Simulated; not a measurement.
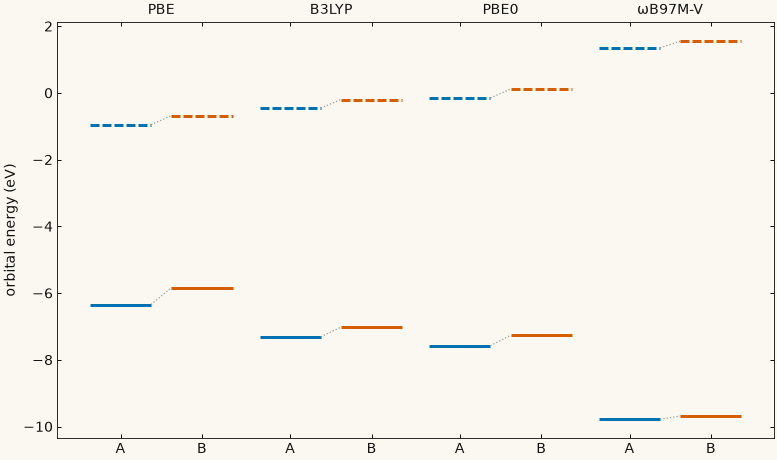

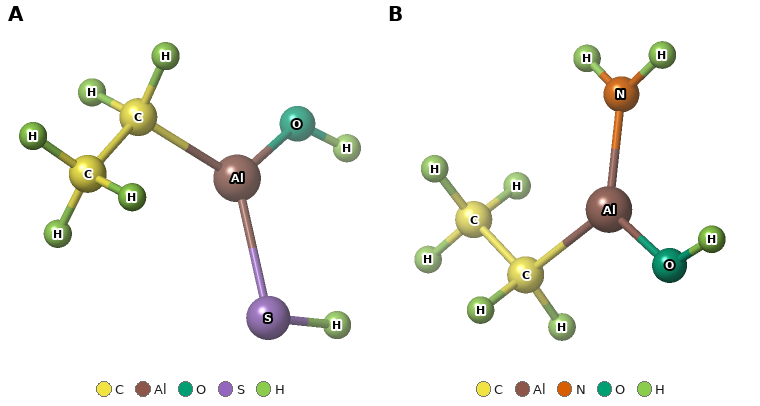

One change: A, C₂H₇AlOS (SMILES C[CH2][Al]([OH])[SH]), becomes B, C₂H₈AlNO (SMILES C[CH2][Al]([NH2])[OH]). SH on Al is replaced by NH₂. HOMO (solid) and LUMO (dashed) computed in def2-TZVPP at PBE0-D4/def2-TZVP geometries, both minima by their frequencies, gas phase. Empty levels above zero depend strongly on the basis.

What does the change do to HOMO and LUMO?

PBE: the HOMO rises by 0.51 eV, the LUMO rises by 0.27 eV, and the separation goes from 5.39 to 5.15 eV. B3LYP: the HOMO rises by 0.29 eV, the LUMO rises by 0.25 eV, and the separation goes from 6.86 to 6.82 eV. PBE0: the HOMO rises by 0.31 eV, the LUMO rises by 0.27 eV, and the separation goes from 7.43 to 7.38 eV. ωB97M-V: the HOMO rises by 0.09 eV, the LUMO rises by 0.20 eV, and the separation goes from 11.13 to 11.24 eV.

Do the functionals agree on the effect?

They agree on the direction for both levels; the HOMO shift lies between 0.09 and 0.51 eV and the LUMO shift between 0.20 and 0.27 eV, while the separations themselves differ by up to 6.1 eV between functionals.

Note: one conformer of each flexible molecule.
